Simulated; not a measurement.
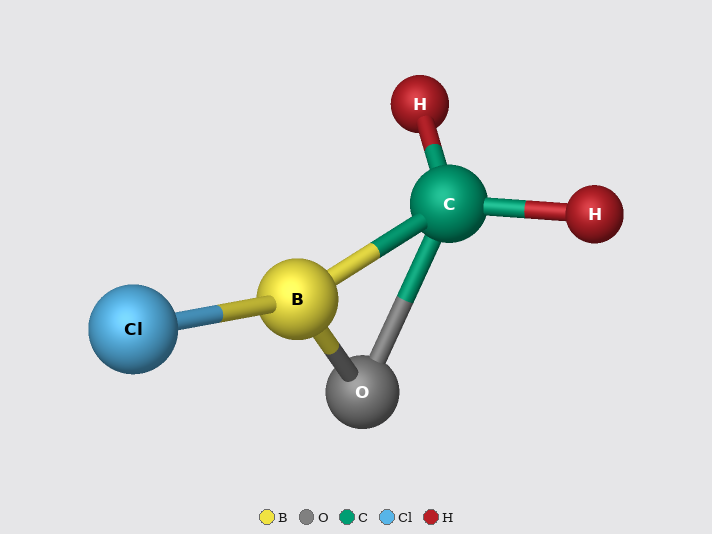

Harmonic vibrations computed with RKS PBE0-D4/def2-TZVP at a stationary point of the same level.

> Is this a minimum or a saddle point?

A minimum: no imaginary frequency, and the lowest mode lies at 324 cm⁻¹.

> List the wavenumbers.

12 modes: 324, 338, 528, 804, 892, 1028, 1089, 1227, 1452, 1581, 3125, 3211 cm⁻¹.

A run of the PBE0-D4/def2-TZVP vibrational analysis behind this (6 atoms in its input) needed 33 s on 4 threads of Arm Neoverse V1. The host was shared, and the program was a development build.
